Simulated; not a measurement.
**Run report: AlPH$_{6}$O, molecular dynamics (part 1 of 4)**

System: AlPH$_{6}$O.
Method: RKS PBE0-D4/def2-SVP.

It belongs to a series of runs on one base structure; here: dynamics from the highest image of the converged band. Figures and captions count atoms from 1; the log counts them from 0 in places.

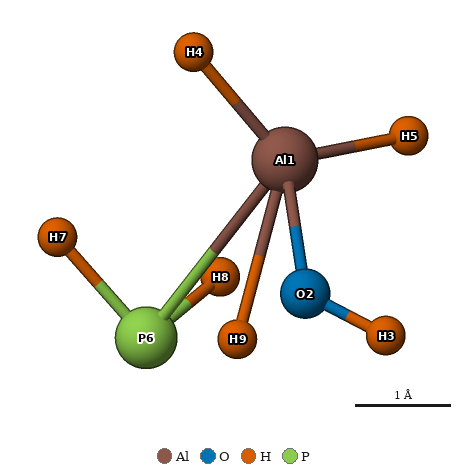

Figure 1. The input geometry (ball-and-stick view, seen at a tilt; atoms are numbered from 1 in the order of the input). Sticks mark near contacts. Bond lengths as drawn: Al–H 1.58 to 1.96 Å, Al–O 1.85 Å, Al–P 2.65 Å, H–O 0.97 Å and H–P 1.43 Å.

Summary:

```csv
quantity,value
outcome,finished
mean temperature over the second half,567 K
trajectory,"200 steps, 100 fs"
ensemble,nve
temperature in the input,300.0 K
time step,0.5 fs
potential energy (last step),−18014.8040 eV
mean-field energy (last step),−18014.6736 eV
largest force (length of the vector) (last step),2.574 eV/Å
hardware,"1 thread of Intel Xeon @ 2.50GHz (Skylake/Cascade Lake), 32 GiB of memory available, shared host"
wall time,8.8 min
peak memory,0.17 GiB
```

Notes:

So short a trajectory is not equilibrated.

The input:
```yaml
crystal:
  periodic: [false, false, false]
  atoms:
    - { symbol: Al, position_ang: [0.368669, 0.337679, 0.251095] }
    - { symbol: O, position_ang: [-0.327123, -0.181739, 1.884199] }
    - { symbol: H, position_ang: [-1.199502, -0.584458, 1.976043] }
    - { symbol: H, position_ang: [1.914876, 0.036177, 0.098654] }
    - { symbol: H, position_ang: [-0.695399, 0.219463, -0.923504] }
    - { symbol: P, position_ang: [0.066945, 2.691235, 1.432837] }
    - { symbol: H, position_ang: [1.457519, 2.668363, 1.121558] }
    - { symbol: H, position_ang: [-0.404063, 2.818768, 0.090917] }
    - { symbol: H, position_ang: [-0.313122, 1.105912, 1.924804] }
basis:
  gaussian: { orbitals: def2-SVP }
hamiltonian:
  xc: pbe0
  dispersion: d4
md:
  timestep: 0.5
  n_steps: 200
  ensemble: nve
  temperature: 300.0
  initial_velocities: maxwell_boltzmann
  seed: 10506
```

Launched with:
```bash
dft run input.yaml --threads 1 --pin off --max-ram 2048MiB --backend cpu --events-out ev --progress --plain --runs-dir out
```

Log:
```
Engine: dft, x86_64-unknown-linux-gnu
Functional definition: PBE0
  parameter a = 0.25
  parameter kappa = 0.804
  parameter beta = 0.06672455060314922
  exchange = (1 - a)*pbe_x(kappa = kappa, mu = beta*pi^2/3) + a*exact_x
  correlation = pbe_c(beta = beta)
815 factors; integrals over basis functions are off by at most 6.1e-4 eV
mean field evaluation 1: about -18011.1087 eV, gradient 4.4e1 eV
mean field evaluation 2: about -18004.5355 eV, gradient 7.4e1 eV
mean field evaluation 4: about -18014.5866 eV, gradient 1.5e0 eV
mean field evaluation 8: about -18014.5956 eV, gradient 1.1e-2 eV
mean field -18014.59558689 eV, -662.0241770866 hartree, gradient 1.4e-5 eV, S^2 0.000000; 0 other end points of the search recorded, 0 dependent functions left out
the calculation of the forces begins
reference -18014.59561489 eV, -662.0241781156 hartree; 21, 21 occupied and 59, 59 virtual orbitals, 815 factors
md step     0: t =     0.00 fs  T =   300.0 K  F+E_penalty+E_count = -18014.73558647 eV  E_kin = 0.271446 eV  conserved = -18014.46414047 eV  (23 SCF iters)
these checks for a lower state are left out or cut short: starts, cluster_reference, orbital_swaps, neighbouring_geometries, increment
815 factors; integrals over basis functions are off by at most 6.0e-4 eV
mean field evaluation 16: about -18014.5882 eV, gradient 2.7e-3 eV
mean field -18014.59014965 eV, -662.0239772720 hartree, gradient 1.7e-5 eV, S^2 0.000000; 0 other end points of the search recorded, 0 dependent functions left out
the calculation of the forces begins
reference -18014.59017765 eV, -662.0239783008 hartree; 21, 21 occupied and 59, 59 virtual orbitals, 815 factors
md step     1: t =     0.50 fs  T =   294.1 K  F+E_penalty+E_count = -18014.73014904 eV  E_kin = 0.266065 eV  conserved = -18014.46408407 eV  (23 SCF iters)
[... from here on the SCF iterations and repeated set-up lines of each step are left out, up to the last step ...]
md step     2: t =     1.00 fs  T =   277.7 K  F+E_penalty+E_count = -18014.71519859 eV  E_kin = 0.251305 eV  conserved = -18014.46389403 eV  (23 SCF iters)
md step     3: t =     1.50 fs  T =   254.4 K  F+E_penalty+E_count = -18014.69378675 eV  E_kin = 0.230171 eV  conserved = -18014.46361525 eV  (23 SCF iters)
md step     4: t =     2.00 fs  T =   228.8 K  F+E_penalty+E_count = -18014.67033628 eV  E_kin = 0.207018 eV  conserved = -18014.46331869 eV  (23 SCF iters)
md step     5: t =     2.50 fs  T =   206.0 K  F+E_penalty+E_count = -18014.64951983 eV  E_kin = 0.186437 eV  conserved = -18014.46308316 eV  (24 SCF iters)
md step     6: t =     3.00 fs  T =   190.2 K  F+E_penalty+E_count = -18014.63502763 eV  E_kin = 0.172056 eV  conserved = -18014.46297153 eV  (23 SCF iters)
md step     7: t =     3.50 fs  T =   183.0 K  F+E_penalty+E_count = -18014.62860209 eV  E_kin = 0.165595 eV  conserved = -18014.46300738 eV  (23 SCF iters)
md step     8: t =     4.00 fs  T =   184.0 K  F+E_penalty+E_count = -18014.62968863 eV  E_kin = 0.166525 eV  conserved = -18014.46316401 eV  (23 SCF iters)
md step     9: t =     4.50 fs  T =   190.6 K  F+E_penalty+E_count = -18014.63584375 eV  E_kin = 0.172466 eV  conserved = -18014.46337784 eV  (24 SCF iters)
md step    10: t =     5.00 fs  T =   199.1 K  F+E_penalty+E_count = -18014.64370468 eV  E_kin = 0.180127 eV  conserved = -18014.46357802 eV  (23 SCF iters)
md step    11: t =     5.50 fs  T =   206.0 K  F+E_penalty+E_count = -18014.65007536 eV  E_kin = 0.186359 eV  conserved = -18014.46371675 eV  (23 SCF iters)
md step    12: t =     6.00 fs  T =   208.8 K  F+E_penalty+E_count = -18014.65267331 eV  E_kin = 0.188890 eV  conserved = -18014.46378294 eV  (23 SCF iters)
md step    13: t =     6.50 fs  T =   206.2 K  F+E_penalty+E_count = -18014.65033064 eV  E_kin = 0.186538 eV  conserved = -18014.46379292 eV  (23 SCF iters)
md step    14: t =     7.00 fs  T =   197.8 K  F+E_penalty+E_count = -18014.64278337 eV  E_kin = 0.179017 eV  conserved = -18014.46376670 eV  (23 SCF iters)
md step    15: t =     7.50 fs  T =   184.2 K  F+E_penalty+E_count = -18014.63038745 eV  E_kin = 0.166677 eV  conserved = -18014.46371052 eV  (23 SCF iters)
md step    16: t =     8.00 fs  T =   166.2 K  F+E_penalty+E_count = -18014.61402541 eV  E_kin = 0.150409 eV  conserved = -18014.46361619 eV  (23 SCF iters)
md step    17: t =     8.50 fs  T =   145.6 K  F+E_penalty+E_count = -18014.59521159 eV  E_kin = 0.131735 eV  conserved = -18014.46347667 eV  (23 SCF iters)
md step    18: t =     9.00 fs  T =   124.7 K  F+E_penalty+E_count = -18014.57617609 eV  E_kin = 0.112874 eV  conserved = -18014.46330160 eV  (23 SCF iters)
md step    19: t =     9.50 fs  T =   106.7 K  F+E_penalty+E_count = -18014.55969233 eV  E_kin = 0.096569 eV  conserved = -18014.46312331 eV  (25 SCF iters)
md step    20: t =    10.00 fs  T =    94.6 K  F+E_penalty+E_count = -18014.54857030 eV  E_kin = 0.085584 eV  conserved = -18014.46298640 eV  (24 SCF iters)
md step    21: t =    10.50 fs  T =    90.6 K  F+E_penalty+E_count = -18014.54495439 eV  E_kin = 0.082021 eV  conserved = -18014.46293292 eV  (24 SCF iters)
md step    22: t =    11.00 fs  T =    95.8 K  F+E_penalty+E_count = -18014.54967382 eV  E_kin = 0.086689 eV  conserved = -18014.46298483 eV  (24 SCF iters)
md step    23: t =    11.50 fs  T =   109.2 K  F+E_penalty+E_count = -18014.56190011 eV  E_kin = 0.098763 eV  conserved = -18014.46313663 eV  (24 SCF iters)
md step    24: t =    12.00 fs  T =   128.1 K  F+E_penalty+E_count = -18014.57924642 eV  E_kin = 0.115893 eV  conserved = -18014.46335387 eV  (23 SCF iters)
md step    25: t =    12.50 fs  T =   148.9 K  F+E_penalty+E_count = -18014.59831110 eV  E_kin = 0.134728 eV  conserved = -18014.46358295 eV  (23 SCF iters)
md step    26: t =    13.00 fs  T =   167.7 K  F+E_penalty+E_count = -18014.61552706 eV  E_kin = 0.151763 eV  conserved = -18014.46376450 eV  (23 SCF iters)
md step    27: t =    13.50 fs  T =   181.5 K  F+E_penalty+E_count = -18014.62810092 eV  E_kin = 0.164252 eV  conserved = -18014.46384874 eV  (24 SCF iters)
md step    28: t =    14.00 fs  T =   189.0 K  F+E_penalty+E_count = -18014.63479386 eV  E_kin = 0.170984 eV  conserved = -18014.46380964 eV  (24 SCF iters)
md step    29: t =    14.50 fs  T =   190.8 K  F+E_penalty+E_count = -18014.63632240 eV  E_kin = 0.172669 eV  conserved = -18014.46365330 eV  (24 SCF iters)
md step    30: t =    15.00 fs  T =   189.9 K  F+E_penalty+E_count = -18014.63525170 eV  E_kin = 0.171835 eV  conserved = -18014.46341709 eV  (23 SCF iters)
md step    31: t =    15.50 fs  T =   190.4 K  F+E_penalty+E_count = -18014.63540264 eV  E_kin = 0.172243 eV  conserved = -18014.46315945 eV  (24 SCF iters)
md step    32: t =    16.00 fs  T =   196.7 K  F+E_penalty+E_count = -18014.64093513 eV  E_kin = 0.177989 eV  conserved = -18014.46294615 eV  (24 SCF iters)
md step    33: t =    16.50 fs  T =   212.7 K  F+E_penalty+E_count = -18014.65532832 eV  E_kin = 0.192489 eV  conserved = -18014.46283966 eV  (24 SCF iters)
md step    34: t =    17.00 fs  T =   240.4 K  F+E_penalty+E_count = -18014.68044048 eV  E_kin = 0.217550 eV  conserved = -18014.46289007 eV  (24 SCF iters)
md step    35: t =    17.50 fs  T =   279.2 K  F+E_penalty+E_count = -18014.71577984 eV  E_kin = 0.252651 eV  conserved = -18014.46312870 eV  (24 SCF iters)
md step    36: t =    18.00 fs  T =   325.5 K  F+E_penalty+E_count = -18014.75809758 eV  E_kin = 0.294541 eV  conserved = -18014.46355633 eV  (24 SCF iters)
md step    37: t =    18.50 fs  T =   372.8 K  F+E_penalty+E_count = -18014.80148027 eV  E_kin = 0.337359 eV  conserved = -18014.46412099 eV  (24 SCF iters)
md step    38: t =    19.00 fs  T =   412.9 K  F+E_penalty+E_count = -18014.83826669 eV  E_kin = 0.373584 eV  conserved = -18014.46468244 eV  (24 SCF iters, 3 dispersion substeps)
md step    39: t =    19.50 fs  T =   438.0 K  F+E_penalty+E_count = -18014.86125964 eV  E_kin = 0.396267 eV  conserved = -18014.46499286 eV  (24 SCF iters, 3 dispersion substeps)
md step    40: t =    20.00 fs  T =   444.9 K  F+E_penalty+E_count = -18014.86737231 eV  E_kin = 0.402595 eV  conserved = -18014.46477762 eV  (23 SCF iters, 3 dispersion substeps)
md step    41: t =    20.50 fs  T =   439.1 K  F+E_penalty+E_count = -18014.86133034 eV  E_kin = 0.397341 eV  conserved = -18014.46398893 eV  (24 SCF iters, 3 dispersion substeps)
md step    42: t =    21.00 fs  T =   434.0 K  F+E_penalty+E_count = -18014.85577318 eV  E_kin = 0.392706 eV  conserved = -18014.46306751 eV  (23 SCF iters, 3 dispersion substeps)
md step    43: t =    21.50 fs  T =   444.0 K  F+E_penalty+E_count = -18014.86451023 eV  E_kin = 0.401764 eV  conserved = -18014.46274576 eV  (23 SCF iters, 3 dispersion substeps)
md step    44: t =    22.00 fs  T =   474.0 K  F+E_penalty+E_count = -18014.89218422 eV  E_kin = 0.428851 eV  conserved = -18014.46333306 eV  (23 SCF iters, 3 dispersion substeps)
md step    45: t =    22.50 fs  T =   514.8 K  F+E_penalty+E_count = -18014.93013167 eV  E_kin = 0.465788 eV  conserved = -18014.46434365 eV  (23 SCF iters, 3 dispersion substeps)
md step    46: t =    23.00 fs  T =   550.7 K  F+E_penalty+E_count = -18014.96329094 eV  E_kin = 0.498263 eV  conserved = -18014.46502744 eV  (23 SCF iters, 3 dispersion substeps)
md step    47: t =    23.50 fs  T =   570.2 K  F+E_penalty+E_count = -18014.98101613 eV  E_kin = 0.515962 eV  conserved = -18014.46505424 eV  (23 SCF iters, 3 dispersion substeps)
md step    48: t =    24.00 fs  T =   572.1 K  F+E_penalty+E_count = -18014.98226554 eV  E_kin = 0.517676 eV  conserved = -18014.46458971 eV  (24 SCF iters, 3 dispersion substeps)
md step    49: t =    24.50 fs  T =   563.3 K  F+E_penalty+E_count = -18014.97361248 eV  E_kin = 0.509648 eV  conserved = -18014.46396491 eV  (23 SCF iters, 3 dispersion substeps)
md step    50: t =    25.00 fs  T =   553.8 K  F+E_penalty+E_count = -18014.96447210 eV  E_kin = 0.501054 eV  conserved = -18014.46341825 eV  (23 SCF iters, 3 dispersion substeps)
md step    51: t =    25.50 fs  T =   553.0 K  F+E_penalty+E_count = -18014.96338277 eV  E_kin = 0.500336 eV  conserved = -18014.46304672 eV  (23 SCF iters, 3 dispersion substeps)
md step    52: t =    26.00 fs  T =   567.4 K  F+E_penalty+E_count = -18014.97629782 eV  E_kin = 0.513429 eV  conserved = -18014.46286924 eV  (23 SCF iters, 3 dispersion substeps)
md step    53: t =    26.50 fs  T =   600.4 K  F+E_penalty+E_count = -18015.00611004 eV  E_kin = 0.543216 eV  conserved = -18014.46289446 eV  (23 SCF iters, 3 dispersion substeps)
md step    54: t =    27.00 fs  T =   651.3 K  F+E_penalty+E_count = -18015.05242154 eV  E_kin = 0.589267 eV  conserved = -18014.46315492 eV  (24 SCF iters, 3 dispersion substeps)
md step    55: t =    27.50 fs  T =   715.5 K  F+E_penalty+E_count = -18015.11105922 eV  E_kin = 0.647361 eV  conserved = -18014.46369845 eV  (24 SCF iters, 3 dispersion substeps)
md step    56: t =    28.00 fs  T =   783.5 K  F+E_penalty+E_count = -18015.17348673 eV  E_kin = 0.708952 eV  conserved = -18014.46453521 eV  (24 SCF iters, 3 dispersion substeps)
md step    57: t =    28.50 fs  T =   841.5 K  F+E_penalty+E_count = -18015.22695954 eV  E_kin = 0.761427 eV  conserved = -18014.46553260 eV  (24 SCF iters, 3 dispersion substeps)
md step    58: t =    29.00 fs  T =   873.9 K  F+E_penalty+E_count = -18015.25700103 eV  E_kin = 0.790714 eV  conserved = -18014.46628711 eV  (24 SCF iters, 3 dispersion substeps)
md step    59: t =    29.50 fs  T =   870.6 K  F+E_penalty+E_count = -18015.25388165 eV  E_kin = 0.787746 eV  conserved = -18014.46613604 eV  (23 SCF iters, 3 dispersion substeps)
md step    60: t =    30.00 fs  T =   837.4 K  F+E_penalty+E_count = -18015.22228638 eV  E_kin = 0.757656 eV  conserved = -18014.46463043 eV  (23 SCF iters, 3 dispersion substeps)
md step    61: t =    30.50 fs  T =   800.5 K  F+E_penalty+E_count = -18015.18668750 eV  E_kin = 0.724270 eV  conserved = -18014.46241797 eV  (23 SCF iters, 3 dispersion substeps)
md step    62: t =    31.00 fs  T =   794.9 K  F+E_penalty+E_count = -18015.18050013 eV  E_kin = 0.719208 eV  conserved = -18014.46129246 eV  (23 SCF iters, 3 dispersion substeps)
md step    63: t =    31.50 fs  T =   837.6 K  F+E_penalty+E_count = -18015.22021266 eV  E_kin = 0.757838 eV  conserved = -18014.46237476 eV  (23 SCF iters, 3 dispersion substeps)
md step    64: t =    32.00 fs  T =   912.1 K  F+E_penalty+E_count = -18015.28990534 eV  E_kin = 0.825251 eV  conserved = -18014.46465473 eV  (23 SCF iters, 3 dispersion substeps)
md step    65: t =    32.50 fs  T =   982.5 K  F+E_penalty+E_count = -18015.35527268 eV  E_kin = 0.888958 eV  conserved = -18014.46631487 eV  (23 SCF iters, 3 dispersion substeps)
md step    66: t =    33.00 fs  T =  1020.3 K  F+E_penalty+E_count = -18015.38979609 eV  E_kin = 0.923175 eV  conserved = -18014.46662059 eV  (23 SCF iters, 3 dispersion substeps)
md step    67: t =    33.50 fs  T =  1017.7 K  F+E_penalty+E_count = -18015.38682947 eV  E_kin = 0.920869 eV  conserved = -18014.46596069 eV  (22 SCF iters, 3 dispersion substeps)
md step    68: t =    34.00 fs  T =   983.8 K  F+E_penalty+E_count = -18015.35513576 eV  E_kin = 0.890166 eV  conserved = -18014.46497010 eV  (23 SCF iters, 3 dispersion substeps)
md step    69: t =    34.50 fs  T =   934.5 K  F+E_penalty+E_count = -18015.30961662 eV  E_kin = 0.845570 eV  conserved = -18014.46404689 eV  (23 SCF iters, 3 dispersion substeps)
md step    70: t =    35.00 fs  T =   885.8 K  F+E_penalty+E_count = -18015.26482695 eV  E_kin = 0.801472 eV  conserved = -18014.46335505 eV  (23 SCF iters, 3 dispersion substeps)
md step    71: t =    35.50 fs  T =   849.9 K  F+E_penalty+E_count = -18015.23193201 eV  E_kin = 0.768971 eV  conserved = -18014.46296090 eV  (23 SCF iters, 3 dispersion substeps)
md step    72: t =    36.00 fs  T =   833.8 K  F+E_penalty+E_count = -18015.21732637 eV  E_kin = 0.754401 eV  conserved = -18014.46292580 eV  (23 SCF iters, 3 dispersion substeps)
md step    73: t =    36.50 fs  T =   838.0 K  F+E_penalty+E_count = -18015.22158315 eV  E_kin = 0.758268 eV  conserved = -18014.46331482 eV  (23 SCF iters, 3 dispersion substeps)
md step    74: t =    37.00 fs  T =   855.9 K  F+E_penalty+E_count = -18015.23857551 eV  E_kin = 0.774439 eV  conserved = -18014.46413678 eV  (23 SCF iters, 3 dispersion substeps)
md step    75: t =    37.50 fs  T =   873.7 K  F+E_penalty+E_count = -18015.25573853 eV  E_kin = 0.790530 eV  conserved = -18014.46520876 eV  (23 SCF iters, 3 dispersion substeps)
md step    76: t =    38.00 fs  T =   874.7 K  F+E_penalty+E_count = -18015.25744078 eV  E_kin = 0.791430 eV  conserved = -18014.46601090 eV  (23 SCF iters, 3 dispersion substeps)
md step    77: t =    38.50 fs  T =   848.2 K  F+E_penalty+E_count = -18015.23324311 eV  E_kin = 0.767466 eV  conserved = -18014.46577760 eV  (23 SCF iters, 3 dispersion substeps)
md step    78: t =    39.00 fs  T =   801.0 K  F+E_penalty+E_count = -18015.18889926 eV  E_kin = 0.724728 eV  conserved = -18014.46417140 eV  (23 SCF iters, 3 dispersion substeps)
md step    79: t =    39.50 fs  T =   759.9 K  F+E_penalty+E_count = -18015.14980709 eV  E_kin = 0.687593 eV  conserved = -18014.46221415 eV  (23 SCF iters, 3 dispersion substeps)
md step    80: t =    40.00 fs  T =   755.1 K  F+E_penalty+E_count = -18015.14500023 eV  E_kin = 0.683195 eV  conserved = -18014.46180552 eV  (23 SCF iters, 3 dispersion substeps)
md step    81: t =    40.50 fs  T =   792.2 K  F+E_penalty+E_count = -18015.18026760 eV  E_kin = 0.716783 eV  conserved = -18014.46348480 eV  (22 SCF iters, 3 dispersion substeps)
md step    82: t =    41.00 fs  T =   845.5 K  F+E_penalty+E_count = -18015.23074084 eV  E_kin = 0.765037 eV  conserved = -18014.46570343 eV  (23 SCF iters, 3 dispersion substeps)
md step    83: t =    41.50 fs  T =   879.3 K  F+E_penalty+E_count = -18015.26244236 eV  E_kin = 0.795598 eV  conserved = -18014.46684431 eV  (23 SCF iters, 3 dispersion substeps)
md step    84: t =    42.00 fs  T =   872.5 K  F+E_penalty+E_count = -18015.25615034 eV  E_kin = 0.789500 eV  conserved = -18014.46665056 eV  (23 SCF iters, 3 dispersion substeps)
md step    85: t =    42.50 fs  T =   825.7 K  F+E_penalty+E_count = -18015.21281816 eV  E_kin = 0.747124 eV  conserved = -18014.46569466 eV  (23 SCF iters, 3 dispersion substeps)
md step    86: t =    43.00 fs  T =   753.2 K  F+E_penalty+E_count = -18015.14605809 eV  E_kin = 0.681527 eV  conserved = -18014.46453085 eV  (23 SCF iters, 3 dispersion substeps)
md step    87: t =    43.50 fs  T =   674.4 K  F+E_penalty+E_count = -18015.07366637 eV  E_kin = 0.610207 eV  conserved = -18014.46345974 eV  (23 SCF iters, 3 dispersion substeps)
md step    88: t =    44.00 fs  T =   607.6 K  F+E_penalty+E_count = -18015.01245917 eV  E_kin = 0.549813 eV  conserved = -18014.46264576 eV  (23 SCF iters, 3 dispersion substeps)
md step    89: t =    44.50 fs  T =   567.0 K  F+E_penalty+E_count = -18014.97524662 eV  E_kin = 0.513010 eV  conserved = -18014.46223661 eV  (23 SCF iters, 3 dispersion substeps)
md step    90: t =    45.00 fs  T =   559.2 K  F+E_penalty+E_count = -18014.96831700 eV  E_kin = 0.505935 eV  conserved = -18014.46238194 eV  (23 SCF iters, 3 dispersion substeps)
md step    91: t =    45.50 fs  T =   581.3 K  F+E_penalty+E_count = -18014.98915294 eV  E_kin = 0.525984 eV  conserved = -18014.46316932 eV  (23 SCF iters, 3 dispersion substeps)
md step    92: t =    46.00 fs  T =   619.9 K  F+E_penalty+E_count = -18015.02537084 eV  E_kin = 0.560871 eV  conserved = -18014.46450012 eV  (23 SCF iters, 3 dispersion substeps)
md step    93: t =    46.50 fs  T =   653.0 K  F+E_penalty+E_count = -18015.05676967 eV  E_kin = 0.590832 eV  conserved = -18014.46593756 eV  (23 SCF iters, 3 dispersion substeps)
md step    94: t =    47.00 fs  T =   658.6 K  F+E_penalty+E_count = -18015.06257968 eV  E_kin = 0.595913 eV  conserved = -18014.46666644 eV  (23 SCF iters, 3 dispersion substeps)
md step    95: t =    47.50 fs  T =   627.7 K  F+E_penalty+E_count = -18015.03385217 eV  E_kin = 0.567952 eV  conserved = -18014.46589969 eV  (23 SCF iters, 3 dispersion substeps)
md step    96: t =    48.00 fs  T =   575.0 K  F+E_penalty+E_count = -18014.98415646 eV  E_kin = 0.520293 eV  conserved = -18014.46386310 eV  (23 SCF iters, 3 dispersion substeps)
md step    97: t =    48.50 fs  T =   533.1 K  F+E_penalty+E_count = -18014.94465658 eV  E_kin = 0.482395 eV  conserved = -18014.46226111 eV  (23 SCF iters, 3 dispersion substeps)
md step    98: t =    49.00 fs  T =   526.4 K  F+E_penalty+E_count = -18014.93898873 eV  E_kin = 0.476324 eV  conserved = -18014.46266502 eV  (23 SCF iters, 3 dispersion substeps)
md step    99: t =    49.50 fs  T =   549.0 K  F+E_penalty+E_count = -18014.96122186 eV  E_kin = 0.496708 eV  conserved = -18014.46451379 eV  (23 SCF iters, 3 dispersion substeps)
md step   100: t =    50.00 fs  T =   571.9 K  F+E_penalty+E_count = -18014.98344823 eV  E_kin = 0.517459 eV  conserved = -18014.46598943 eV  (23 SCF iters, 3 dispersion substeps)
```
